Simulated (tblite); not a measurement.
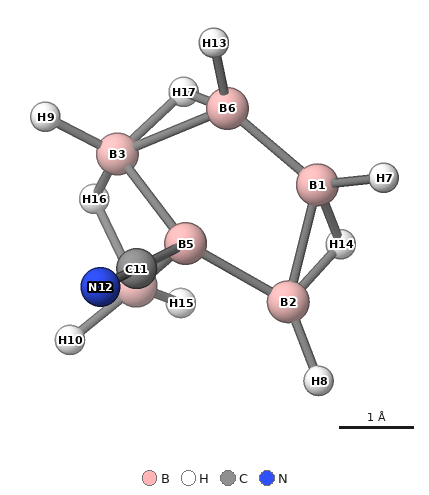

Fig. 1: The structure (ball-and-stick view, seen at a tilt; atoms are numbered from 1 in the order of the input). Bond lengths as drawn: B–B 1.62 to 1.81 Å, B–C 1.53 Å, B–H 1.16 to 1.40 Å and C–N 1.15 Å.

CH9B6N: relaxed scan

System: CH9B6N (nido-B6H10 (CN for H, site d on B)).
Method: GFN2-xTB relaxed scan under a harmonic restraint, gas phase (tblite 0.8.0).

### The input
```
{"job": {"xc": "GFN2-xTB", "basis": "xTB", "coordinate": [["d", [14, 1], 1], ["d", [14, 4], -1]], "kind": "drive"}, "charge": 0, "multiplicity": 1}
B     -1.096637    -1.352833    -0.211543
B     -1.282597    -0.284098     1.057767
B      0.867259     0.600046    -1.056667
B     -0.066751     1.615825     0.268247
B      0.258965    -0.101542     0.491628
B      0.110926    -0.997842    -1.229358
H     -1.462411    -2.431901     0.079470
H     -1.830750    -0.157760     2.077474
H      2.008623     0.641944    -1.341094
H      0.597307     2.286554     0.973615
C      1.391248    -0.566792     1.406369
N      2.241492    -0.927661     2.092179
H      0.847885    -1.801007    -1.675701
H     -2.066232    -0.444253     0.024011
H     -1.113428     2.087996     0.023409
H      0.470270     1.784295    -1.018013
H      0.097274     0.080011    -1.991519
```

The first line tells a small driver script what to run in tblite; the rest is the geometry in Å.

Run on 1 CPU thread, shared host.

Command:
```bash
OMP_NUM_THREADS=1 python <driver script> task.json out
```

### The program's output
```
point  coordinate     E/eV
  0     -0.187     -460.60680
  1     -0.308     -460.67301
  2     -0.428     -460.72881
  3     -0.545     -460.76901
  4     -0.661     -460.78936
  5     -0.776     -460.78759
  6     -0.907     -460.77382
  7     -1.031     -460.78167
```

### Results in brief

```csv
quantity,value
outcome,converged
wall time,0.83 s
peak memory,0.18 GiB
```

Hardware used: one thread of Arm Neoverse V2. The machine was shared with other jobs.
